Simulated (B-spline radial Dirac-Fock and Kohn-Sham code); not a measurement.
The thorium atom, O2 (5p1/2) edge at 229.0 eV. The calculation used first Born approximation, a Dirac–Hartree–Slater potential with a Latter tail, continuum alone (no white lines) (a B-spline radial code).

What should this plot look like? The generalised oscillator strength of one subshell against momentum transfer, at the energies in the key.

At 15 eV above the edge the optical limit (small q) is 1.18 keV⁻¹; the strength rises to 5.84 keV⁻¹ at q ≈ 2.5 bohr⁻¹ and has dropped to half near q ≈ 4.3 bohr⁻¹. At 6 eV above the edge the optical limit is 1.29 keV⁻¹.

Here it is:

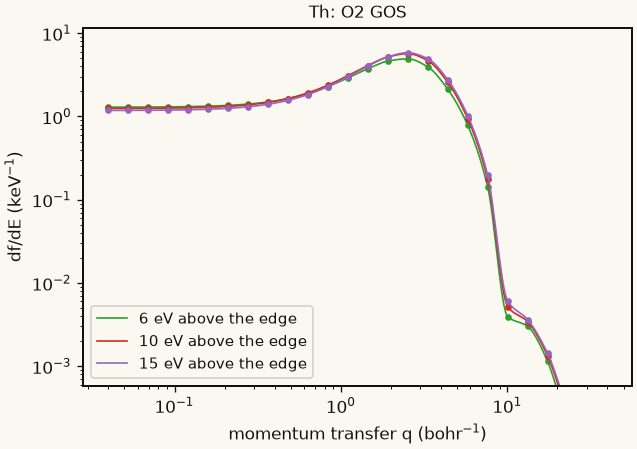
